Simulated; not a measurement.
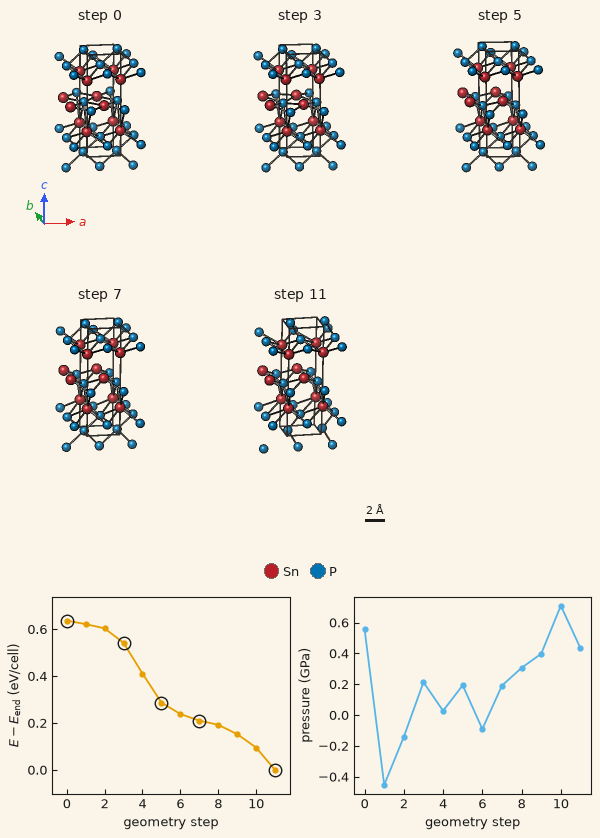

Frames of a relaxation of solid Sn$_{3}$P$_{4}$ (a generated structure, set up in P1) (coarse preliminary run), marked on the history of the run. The picture is a ball-and-stick view of the cell of the calculation, seen slightly off an axis.

The calculation used DFT PBE, scalar-relativistic, plane waves, PAW. (plane-wave cutoff 420 eV; k-point mesh 6 × 6 × 2; occupations gaussian; smearing width 0.2 eV; no spin polarisation; cell and atoms relaxed; force threshold 0.025 eV/Å; at most 60 steps)

Q: What happens along the run?

A: The run was cut off at its time limit before the relaxation converged, so the last structure is only a point on the way. The atom that moves furthest relative to the cell is a P atom (0.60 Å along [−1 0 −1]). Largest moves by element: P 0.60 Å, Sn 0.41 Å. Cell: a 3.618 → 3.707 Å (+2.5 %), b 3.844 → 3.718 Å (−3.3 %), c 11.204 → 11.746 Å (+4.8 %), α 91.2° → 89.8°, β 90.9° → 88.4°, γ 89.8° → 89.9°. Volume +3.9 %. Some distances before and after: P–P 2.470 → 3.224 Å, P–Sn 3.400 → 2.896 Å, P–P 2.443 → 2.905 Å, P–Sn 3.363 → 2.922 Å. Bonds break, among them: P–P (2.47 → 3.22 Å). Bond angles that change, for instance: P–Sn–P 178.9° → 139.2°, Sn–P–Sn 178.9° → 139.2°, P–P–P 85.1° → 111.4°. The space group stays P1 (No. 1). After 11 geometry steps the energy has fallen by 0.637 eV per cell of the calculation. The largest force component goes from 0.31 to 0.33 eV/Å. The pressure goes from 0.56 to 0.43 GPa. Cost: 9.5 min on 1 thread of Arm Neoverse N1, with other jobs on the host, peak memory 0.47 GiB. From step 0 to 3: a P atom moves most (0.19 Å), volume +0.5 %, energy −94.8 meV per cell of the calculation. From step 3 to 5: a P atom moves most (0.40 Å), volume −1.3 %, energy −0.254 eV per cell of the calculation. From step 5 to 7: Sn and P atoms move most (0.11 Å), volume +0.3 %, energy −77.1 meV per cell of the calculation. From step 7 to 11: a P atom moves most (0.38 Å), volume +4.4 %, energy −0.210 eV per cell of the calculation.

| step | E − E(0), meV/atom | largest force component, eV/Å | pressure, GPa | volume, Å³/atom |
| --- | --- | --- | --- | --- |
| 0 | 0.00 | 0.3109 | 0.56 | 22.255 |
| 1 | -2.13 | 0.1293 | -0.45 | 22.806 |
| 2 | -4.70 | 0.1439 | -0.14 | 22.614 |
| 3 | -13.54 | 0.4000 | 0.21 | 22.360 |
| 4 | -32.23 | 0.4731 | 0.03 | 22.235 |
| 5 | -49.89 | 0.4156 | 0.19 | 22.073 |
| 6 | -56.91 | 0.1396 | -0.09 | 22.300 |
| 7 | -60.90 | 0.1746 | 0.19 | 22.141 |
| 8 | -63.47 | 0.3339 | 0.31 | 22.137 |
| 9 | -69.15 | 0.4555 | 0.40 | 22.238 |
| 10 | -77.32 | 0.3933 | 0.71 | 22.388 |
| 11 | -90.96 | 0.3266 | 0.43 | 23.119 |

Limits of the set-up: layers or molecules are held without a dispersion correction, so their spacing is unreliable.
